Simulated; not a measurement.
# Y chain started as a zigzag: period, moment and channels by functional, part 2 of 4

How many channels does the Y chain started as a zigzag carry, and how sure is the answer?

DFT PBE, plane waves, PAW; relaxation of a chain's period (the session's first sound run).

So far, absolute moment (μB): step 2 (relaxing the period, level PBE, cutoff 420 eV) 3.70.

### Step 3. The perfect wire, level PBE, cutoff 420 eV

This step: DFT PBE, plane waves, PAW; channels and complex bands of a perfect chain.

At the relaxed period the Bloch states of the perfect chain are found at each energy: those that move forward count the open channels, and those that decay describe how a disturbance dies away inside the wire itself. An energy step of 0.035 eV is under the 0.039 eV that the program asks for its thermal average at 300 K.

Input file input.yaml:

```yaml
crystal:
  lattice:
    - [9.0, 0.0, 0.0]
    - [0.0, 7.5, 0.0]
    - [0.0, 0.0, 5.6359083641]
  atoms:
    - { symbol: "Y", position: [0.426494821, 0.5, 0.0], spin: 0.87 }
    - { symbol: "Y", position: [0.573505179, 0.5, 0.5], spin: 0.87 }
magnetization:
  spin_polarized: true
kpoints:
  mp_grid: { grid: [1, 1, 15] }
  band_path: { path: ["Γ", Z], npoints: 60 }
scf:
  occupations: { method: fermi_dirac, width: 0.05 }
hamiltonian:
  xc: pbe
output:
  transmission:
    e_range: [-2, 2]
    de: 0.035
    kmesh: [1, 1]
    reduced_basis: true
    leads: [[0, 0]]
  dos: { projected: true, e_range: [-6, 4] }
  write_potential: true
  write_density: true
  volumetric_format: npy
  elf: true
```

Run with:

```sh
$ dft run input.yaml --threads 4 --pin off --max-ram 8192MiB --backend cpu --events-out ev --progress --plain --runs-dir out
```

Numbers of over 12 decimals in the logs are rounded to 6 here.

Output:

```text
[...]
Crystal: 2 atoms, lattice volume = 380.424 Å³
Basis set: ecut = 420 eV, 7473 PW (Γ)
Bands: 16, of which v1, the nominal top of the filled ones, is band 11 counted from 1 (10 counted from 0)
Symmetry: 8 space group operations
[...]
k-points: 8 of 15
[...]
Starting moments: Σ|m| = 1.74 μB on 2 of 2 sites
[...]
SCF iter   1: F=—  HF=-7691.879115 eV  |F-HF|=—  |Δ(HF+E_count)|=         —  Δρ=1.06e-2 (↑1.06e-2 ↓7.38e-3)  dr2=3.64e0  dr2_m=3.71e-2  M=2.196 μB ∫|m|=2.196 μB  β_m=0.30  ethr=3.10e-3  ⟨swp⟩=6.1  Hψ=1286  notcnv=0
[...]
SCF iter  11: F=-7691.684503 eV  HF=-7691.684503 eV  |F-HF|=2.07e-9  |Δ(HF+E_count)|=   3.13e-8  Δρ=4.04e-7 (↑4.04e-7 ↓1.93e-7)  dr2=8.45e-10  dr2_m=1.91e-10  M=3.725 μB ∫|m|=3.725 μB  ethr=7.17e-11  ⟨swp⟩=1.6  Hψ=856  notcnv=0
SCF 1 converged in 11 iterations: F = -7691.684503 eV  dr2 = 8.45e-10
[...]
the search or the solves at the SCF's close seem to have found levels that the self-consistency loop had missed (the run counts 1). By its estimate they hold 3.60e-11 electrons. The energies and the density leave them out; if the run goes on with those levels, later outputs use occupations computed again with them
transmission: 14 of 84 steps passed
transmission: 21 of 84 steps passed
[...]
transmission: 84 of 84 steps passed
WARN: The input density's exchange-correlation potential varies sharply where the density is thin. Do not read a vacuum level from v_tot or v_xc, or from such a field of the output density. On a cell that repeats whose density bears no net charge and no dipole along the vacuum's axis use v_es (v_loc + v_h of the components); under efield.dipole_correction with no amplitude use v_es + v_field, which holds any external [...]
NSCF: frozen V_eff on 61 k-points
SCF converged after 11 iterations
Magnetization: 3.7249 μB (12.8625 up, 9.1375 down)
Absolute magnetization: 3.7250 μB (∫|ρ↑−ρ↓|, with the PAW one-centre terms)
[...]
Per-site moments (μB) at R_I (Å): [(0.875549, 1.284157), (0.875549, 1.284157)]
Free energy (F): -7691.684503 eV
[...]
Internal energy: -7691.662824 eV  (E = F + TS)
E sigma→0 (E₀):  -7691.673663 eV
Entropy (-TS):   -0.021679 eV (-10.839 meV/atom)
Fermi energy:    -0.559901 eV
[...]
--- Band table (eV; the first three rows and the last of 16) ---
  k-point 0 ↑: bands = [... 7 lower, -24.0837, -3.4363, -1.1696, -1.0456, -0.6741, -0.1389, -0.0713, 0.0117, ... 1 higher]
  k-point 1 ↑: bands = [... 7 lower, -24.0891, -3.4072, -1.1726, -1.0901, -0.6762, -0.1699, -0.0801, -0.0687, ... 1 higher]
  k-point 2 ↑: bands = [... 7 lower, -24.1051, -3.3206, -1.1951, -1.1785, -0.7047, -0.2551, -0.2496, -0.1289, ... 1 higher]
  k-point 7 ↓: bands = [... 7 lower, -23.5842, -1.0230, -0.7076, -0.3045, -0.2689, 0.1295, 0.2116, 0.8187, ... 1 higher]
--- Transmission ---
  basis      : 595 plane waves across, 7 finite elements along
  points     : 1, standing for a mesh of 1 x 1
  filling    : by the input's occupations and mesh, since the crystals that have channels conduct as metals do. If one of these is a semiconductor, that mesh has misplaced its level
  energies   : 115 from -2.000000 to 1.990000 eV about the Fermi level, 0.035000 eV apart; the leads are filled to 0.000000 eV, and channels, transmission and decay are at -0.005000 eV
  crystal 0  : Y2, at the sites [0, 0], period 5.6359 Å: whole cells are its period
    offset         : up to 0.0000 Å between an atom of the period and one for which it stands
    filled         : 8.9 meV over the level at which it is neutral
    channels       : 2.000000e0 up, 1.000000e0 down
    conductance    : 1.7289e14 S/m² at 300 K; may be off by some 0.0 % by where its bands' edges are placed, 0.2 % from the distance to neutral
```

The job ended after 3.8 min (4 threads of AMD EPYC 7R43, shared host; peak memory 0.72 GiB; 5.8 min of CPU time).

The column dr2 measures how far the density is from self-consistency, as an energy; F and HF (Harris–Foulkes) agree once it is small.

Numbers from this step:

```yaml
energy_at_zero_smearing: -7691.6737 eV
total_moment: 3.725 μB
absolute_moment: 3.725 μB
channels_at_the_energy_nearest_the_fermi_level_spin_up: 2
channels_at_the_energy_nearest_the_fermi_level_spin_down: 1
conductance_of_the_lead_as_this_run_defines_it: 1.506 G₀
band_gap: 0 eV
```

Table of open channels of the lead by energy, zero at the Fermi level:

```tsv
energy (eV)	spin up	spin down
-2.0000	1	0
-1.7550	1	0
-1.5100	1	1
-1.2650	1	1
-0.9850	1	1
-0.7400	3	1
-0.4950	4	1
-0.2500	3	1
-0.0050	2	1
0.2400	2	1
0.4850	3	3
0.7650	4	2
1.0100	4	4
1.2550	2	3
1.5000	5	2
1.7450	0	4
```

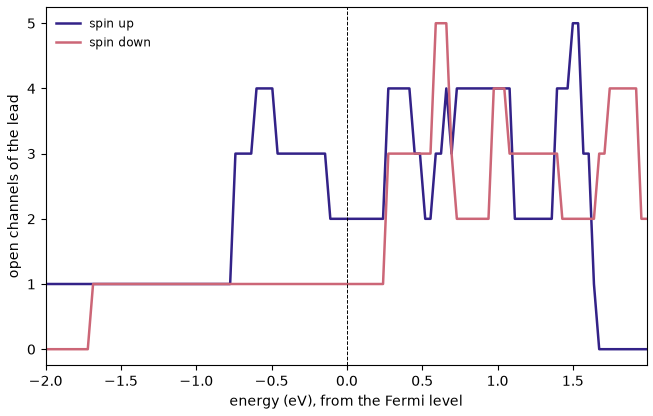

Open channels of the lead, plotted against energy.

Spin up; the slowest values at each energy, most degenerate partners merged, listed up to 1.5 1/Å. Table of Im kz of the slowest decaying states by energy, zero at the Fermi level:

```tsv
energy (eV)	decay 1 (Å⁻¹)	decay 2 (Å⁻¹)	decay 3 (Å⁻¹)	decay 4 (Å⁻¹)
-2.0000	0.497	0.689	0.782	0.979
-1.7550	0.442	0.637	0.736	0.942
-1.5100	0.377	0.578	0.687	0.904
-1.2650	0.295	0.509	0.632	0.863
-0.9850	0.161	0.407	0.562	0.813
-0.7400	0.265	0.490	0.766	0.854
-0.4950	0.253	0.401	0.715	0.816
-0.2500	0.136	0.275	0.296	0.659
-0.0050	0.121	0.156	0.280	0.595
0.2400	0.0399	0.141	0.230	0.520
0.4850	0.0340	0.103	0.126	0.421
0.7650	0.216	0.247	0.590	0.597
1.0100	0.238	0.258	0.513	0.540
1.2550	0.0718	0.213	0.279	0.394
1.5000	0.214	0.277	0.442	0.809
1.7450	0.118	0.130	0.228	0.254
```

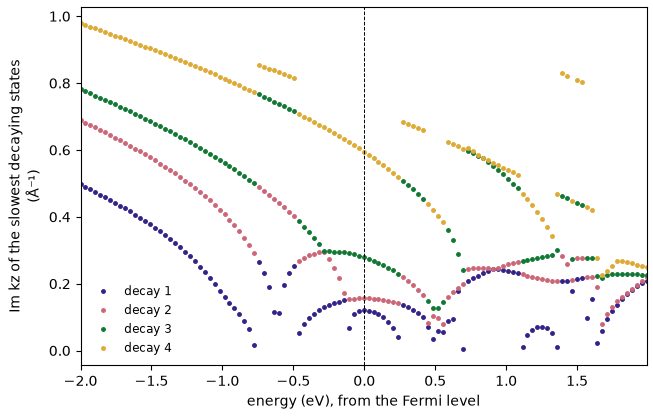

Im kz of the slowest decaying states against energy.

Spin down; the slowest values at each energy, most degenerate partners merged, listed up to 1.5 1/Å. Im kz of the slowest decaying states against energy, zero at the Fermi level:

```tsv
energy (eV)	decay 1 (Å⁻¹)	decay 2 (Å⁻¹)	decay 3 (Å⁻¹)	decay 4 (Å⁻¹)
-2.000	0.248	0.697	0.889	0.893
-1.510	0.625	0.813	0.814	0.974
-0.985	0.532	0.717	0.721	0.891
-0.495	0.421	0.610	0.614	0.805
-0.005	0.249	0.472	0.473	0.704
0.485	0.211	0.247	0.577	0.677
1.010	0.144	0.171	0.342	0.568
1.500	0.0926	0.104	0.123	0.237
```

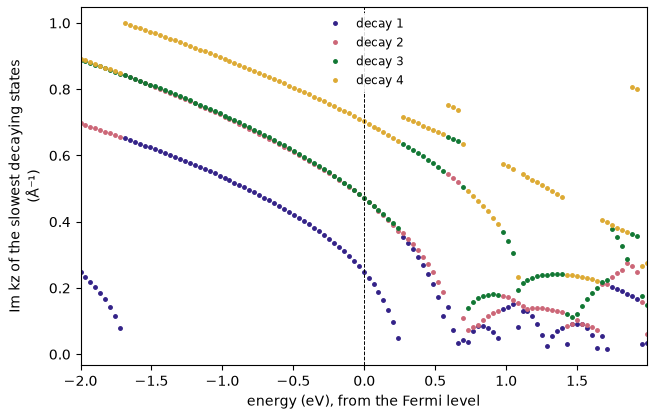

Im kz of the slowest decaying states against energy.

The electronic bands at the labelled points (eV, zero at the Fermi level):

```tsv
point	up 12	up 13	up 14	up 15	down 9	down 10	down 11	down 12
Γ	-0.11	0.42	0.49	0.57	-1.69	0.64	0.66	0.72
Z	-0.77	-0.40	-0.40	0.79	-0.31	-0.31	0.27	0.27
```

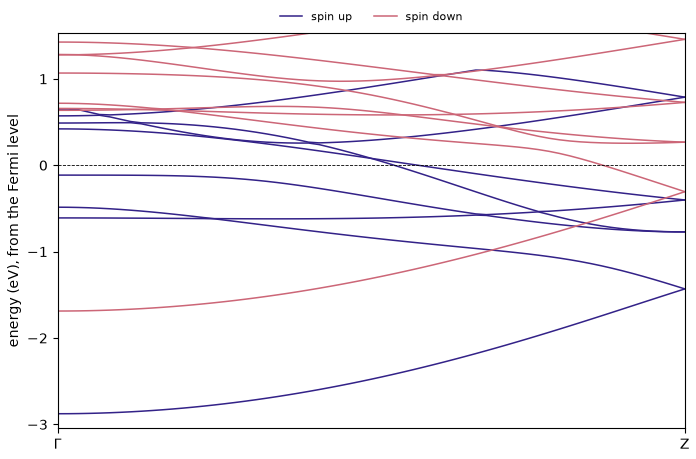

Electronic bands along the path; the two colours are the two spins.

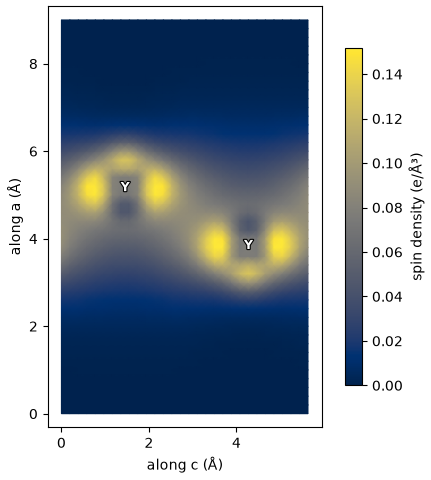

Spin density in the ca plane at fractional y = 0.500, with atoms of Y within 0.2 Å of it. The map starts off the cell's origin, so that atoms lie inside it.

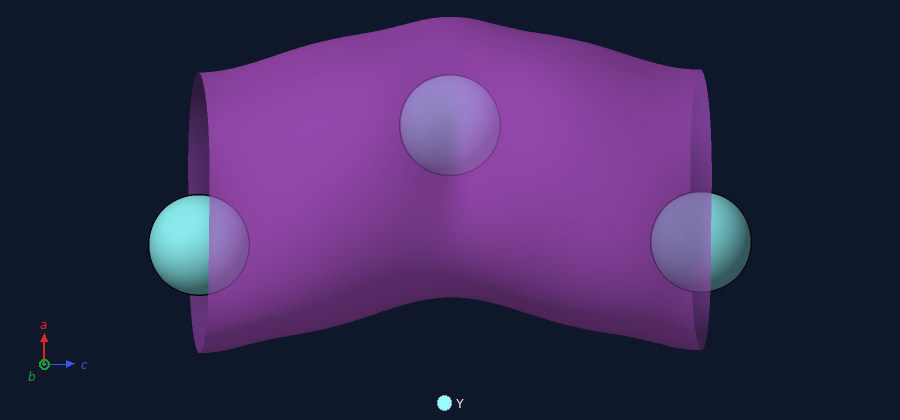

Surface of spin density = 0.03 e/Å³, which holds about 70 % of the integral of its size.

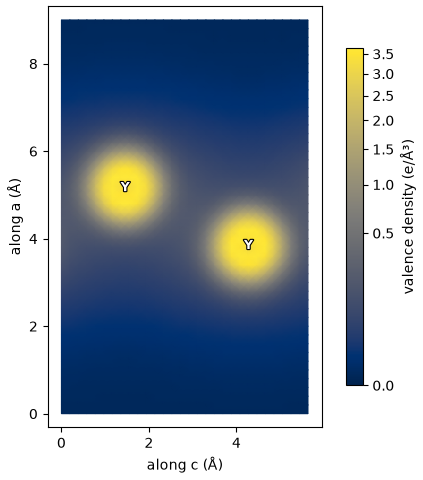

Valence density in the ca plane at fractional y = 0.500, with atoms of Y within 0.2 Å of it. It is the smooth field of the valence electrons, not physical close to the nuclei. The map starts off the cell's origin, so that atoms lie inside it. The colour scale is stretched toward low values.

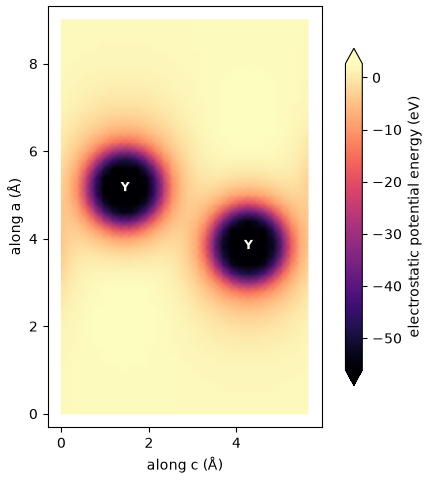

Electrostatic potential energy in the ca plane at fractional y = 0.500, with atoms of Y within 0.2 Å of it. With pseudopotentials it is smooth inside the atoms' cores, unlike the true potential. The map starts off the cell's origin, so that atoms lie inside it.

By hand: the program gives 1.7289 × 10^14 S/m² over the cell's cross-section of 67.50 Å² = 6.750 × 10^-19 m², so one cell conducts 1.167 × 10^-4 S. Divided by G0 = 2e²/h = 7.748 × 10^-5 S this is 1.51 G0, a resistance of 8.57 kΩ.

At the computed energy nearest the Fermi level there are 2 spin-up and 1 spin-down channels, and the thermal average gives 1.51 G₀.

### Step 4. The relaxed wire, cutoff 500 eV

This step: DFT r2SCAN, plane waves, PAW; relaxation of a chain's period.

The relaxation is repeated under another functional. r2SCAN also reads the kinetic-energy density; it often gives larger moments and wider gaps than PBE, at a higher cost. Against the first PBE run of this kind, the cutoff is 500 eV against 420.

Input file input.yaml:

```yaml
crystal:
  lattice:
    - [9.0, 0.0, 0.0]
    - [0.0, 7.5, 0.0]
    - [0.0, 0.0, 6.3748816204]
  atoms:
    - { symbol: "Y", position: [0.40584487, 0.5, 0.0], spin: 1.0 }
    - { symbol: "Y", position: [0.59415513, 0.5, 0.5], spin: 1.0 }
magnetization:
  spin_polarized: true
kpoints:
  mp_grid: { grid: [1, 1, 13] }
scf:
  occupations: { method: fermi_dirac, width: 0.05 }
hamiltonian:
  xc: r2scan
relax:
  cell: { fix: [a, b, alpha, beta, gamma] }
  max_steps: 60
```

Output:

```text
[...]
Crystal: 2 atoms, lattice volume = 430.305 Å³
Basis set: ecut = 500 eV, 10949 PW (Γ), exchange–correlation on 288×240×192 points (64 copies of the dense FFT grid, shifted against one another)
Bands: 16, of which v1, the nominal top of the filled ones, is band 11 counted from 1 (10 counted from 0)
Symmetry: 8 space group operations
[...]
-0.000000      -0.425934      -0.000000
        0.000000      -0.000000      -0.013500
  P = ⅓ Tr σ = -0.2356 GPa (-2.356 kbar)
--- Relaxed structure (7 steps of the walk, 6 accepted, 1 SCFs on fresh bases) ---
[...]
cell:  # Å, volume = 373.1182 Å³
    - [9.0, 0, 0]
    - [0, 7.5, 0]
    - [0, 0, 5.527677]
  atoms:
    - { symbol: Y, position: [0.426323, 0.5, 0] }
    - { symbol: Y, position: [0.573677, 0.5, 0.5] }
[key lines of the parts left out:]
SCF converged after 9 iterations
Magnetization: 4.0212 μB (13.0106 up, 8.9894 down)
Free energy (F): -7713.686490 eV
Fermi energy:    -0.596525 eV
```

Elapsed: 5.8 min, on 4 threads; peak memory 1.6 GiB.

Relaxation path:

```tsv
step	energy less that of the first step (eV)	largest force component (eV/Å)	pressure (GPa)	volume (Å³)
1	0.0000	0.5648	-0.94	430.30
2	-0.1899	0.2907	-0.78	417.64
3	-0.3508	0.1198	-0.51	397.15
4	-0.4297	0.0618	-0.30	376.14
5	-0.4264	0.1482	-0.13	369.30
6	-0.4319	0.0190	-0.23	373.15
7	-0.4320	0.0076	-0.23	373.12
8*	-0.4307	0.0076	-0.24	373.12
```

Relaxation steps marked * repeat the geometry before them on a plane-wave basis chosen anew for their cell, so energy and pressure can jump there. Relaxation step 5 was tried and not accepted.

Forces are held to the 8 operations that the run works with; a distortion that breaks them can't arise in this run.

```tsv
cell as run	before	after	change
c (Å)	6.375	5.528	-13.3 %
```

The atoms that moved most (Å, along periodic axes as changes of fractional coordinates times the final cell, across vacuum about the mean position):

```tsv
atom	dx	dy	dz	length
Y1	0.184	0.000	0.000	0.184
Y2	-0.184	0.000	0.000	0.184
```

Final coordinates:

```cif
data_structure
_symmetry_space_group_name_H-M 'P 1'
_symmetry_Int_Tables_number 1
_cell_length_a 9.0000
_cell_length_b 7.5000
_cell_length_c 5.5277
_cell_angle_alpha 90.000
_cell_angle_beta 90.000
_cell_angle_gamma 90.000
_cell_volume 373.12
loop_
_atom_site_label
_atom_site_type_symbol
_atom_site_fract_x
_atom_site_fract_y
_atom_site_fract_z
_atom_site_occupancy
Y1 Y 0.42632 0.50000 0.00000 1
Y2 Y 0.57368 0.50000 0.50000 1
```

The cell's length comes to 5.528 Å, -1.9 % against the first run, with an absolute moment of 4.05 μB a cell. That is -13 % against the start, more than a small adjustment.

### Step 5. Bands of the perfect wire, level r2SCAN, cutoff 500 eV

This step: DFT r2SCAN, plane waves, PAW; channels and complex bands of a perfect chain.

The channels are counted again under r2SCAN, at the period that it gave. Its window is narrower, to save time.

Input file input.yaml:

```yaml
crystal:
  lattice:
    - [9.0, 0.0, 0.0]
    - [0.0, 7.5, 0.0]
    - [0.0, 0.0, 5.5276768598]
  atoms:
    - { symbol: "Y", position: [0.426323187, 0.5, 0.0], spin: 0.93 }
    - { symbol: "Y", position: [0.573676813, 0.5, 0.5], spin: 0.93 }
magnetization:
  spin_polarized: true
kpoints:
  mp_grid: { grid: [1, 1, 15] }
  band_path: { path: ["Γ", Z], npoints: 60 }
scf:
  occupations: { method: fermi_dirac, width: 0.05 }
hamiltonian:
  xc: r2scan
output:
  transmission:
    e_range: [-0.7, 0.7]
    de: 0.035
    kmesh: [1, 1]
    reduced_basis: true
    leads: [[0, 0]]
  dos: { projected: true, e_range: [-6, 4] }
```

Output:

```text
[...]
Crystal: 2 atoms, lattice volume = 373.118 Å³
Basis set: ecut = 500 eV, 9467 PW (Γ), exchange–correlation on 288×240×180 points (64 copies of the dense FFT grid, shifted against one another)
Bands: 16, of which v1, the nominal top of the filled ones, is band 11 counted from 1 (10 counted from 0)
Symmetry: 8 space group operations
[...]
k-points: 8 of 15
[...]
--- Transmission ---
  basis      : 711 plane waves across, 8 finite elements along
  points     : 1, standing for a mesh of 1 x 1
[...]
crystal 0  : Y2, at the sites [0, 0], period 5.5277 Å: whole cells are its period
[...]
filled         : 8.2 meV over the level at which it is neutral
    channels       : 2.000000e0 up, 1.000000e0 down
[...]
[key lines of the parts left out:]
SCF converged after 15 iterations
Magnetization: 4.0293 μB (13.0147 up, 8.9853 down)
Free energy (F): -7713.684252 eV
Fermi energy:    -0.591735 eV
```

Wall time 12 min (4 threads); peak memory 3.4 GiB.

At the computed energy nearest the Fermi level there are 2 spin-up and 1 spin-down channels, and the thermal average gives 1.62 G₀.

### Step 6. Relaxation of atoms and period

This step: DFT PBEsol, plane waves, PAW; relaxation of a chain's period.

The relaxation is repeated under another functional. PBEsol weakens PBE's gradient terms and usually lands between LDA and PBE.

Input file input.yaml:

```yaml
crystal:
  lattice:
    - [9.0, 0.0, 0.0]
    - [0.0, 7.5, 0.0]
    - [0.0, 0.0, 6.3748816204]
  atoms:
    - { symbol: "Y", position: [0.40584487, 0.5, 0.0], spin: 1.0 }
    - { symbol: "Y", position: [0.59415513, 0.5, 0.5], spin: 1.0 }
magnetization:
  spin_polarized: true
kpoints:
  mp_grid: { grid: [1, 1, 13] }
scf:
  occupations: { method: fermi_dirac, width: 0.05 }
hamiltonian:
  xc: pbesol
relax:
  cell: { fix: [a, b, alpha, beta, gamma] }
  max_steps: 60
```

Output:

```text
[...]
Crystal: 2 atoms, lattice volume = 430.305 Å³
Basis set: ecut = 420 eV, 8439 PW (Γ), exchange–correlation on 128×108×90 points (8 copies of the dense FFT grid, shifted against one another)
Bands: 16, of which v1, the nominal top of the filled ones, is band 11 counted from 1 (10 counted from 0)
Symmetry: 8 space group operations
[...]
0.000000      -0.403823       0.000000
        0.000000       0.000000       0.012211
  P = ⅓ Tr σ = -0.1918 GPa (-1.918 kbar)
--- Relaxed structure (6 steps of the walk, 6 accepted, 1 SCFs on fresh bases) ---
[...]
cell:  # Å, volume = 369.3982 Å³
    - [9.0, 0, 0]
    - [0, 7.5, 0]
    - [0, 0, 5.472565]
  atoms:
    - { symbol: Y, position: [0.425083, 0.5, 0] }
    - { symbol: Y, position: [0.574917, 0.5, 0.5] }
[key lines of the parts left out:]
SCF converged after 6 iterations
Magnetization: 3.8532 μB (12.9266 up, 9.0734 down)
Free energy (F): -7584.061690 eV
Fermi energy:    -0.542648 eV
```

Wall time 23 s (4 threads); peak memory 0.72 GiB; 62 s of CPU time.

Relaxation path:

```tsv
step	energy less that of the first step (eV)	largest force component (eV/Å)	pressure (GPa)	volume (Å³)
1	0.0000	0.6438	-0.87	430.30
2	-0.2153	0.5397	-0.77	420.83
3	-0.4310	0.0230	-0.44	407.35
4	-0.5021	0.2573	-0.17	386.03
5	-0.5299	0.0932	-0.23	367.18
6	-0.5322	0.0043	-0.19	369.40
7*	-0.5321	0.0042	-0.19	369.40
```

Relaxation steps marked * repeat the geometry before them on a plane-wave basis chosen anew for their cell, so energy and pressure can jump there.

Forces are held to the 8 operations that the run works with; a distortion that breaks them can't arise in this run.

```tsv
cell as run	before	after	change
c (Å)	6.375	5.473	-14.2 %
```

The atoms that moved most (Å, along periodic axes as changes of fractional coordinates times the final cell, across vacuum about the mean position):

```tsv
atom	dx	dy	dz	length
Y1	0.173	0.000	0.000	0.173
Y2	-0.173	0.000	0.000	0.173
```

Final coordinates:

```xyz
2
Lattice="9.0000 0.0000 0.0000 0.0000 7.5000 0.0000 0.0000 0.0000 5.4726" Properties=species:S:1:pos:R:3
Y     3.8257    3.7500    0.0000
Y     5.1743    3.7500    2.7363
```

The cell's length comes to 5.473 Å, -2.9 % against the first run, with an absolute moment of 3.85 μB a cell. That is -14 % against the start, more than a small adjustment.

(Continued in part 3 of 4.)

[Logs are printed without paths, hosts, clocks, repeated set-up lines and the standing remarks that a program may print on its own settings, such as how far it seeks lower states.]

[Hosts, paths, dates, database ids (printed as entryN), source tags and the programs' standing remarks are cut or masked in the printed files.]
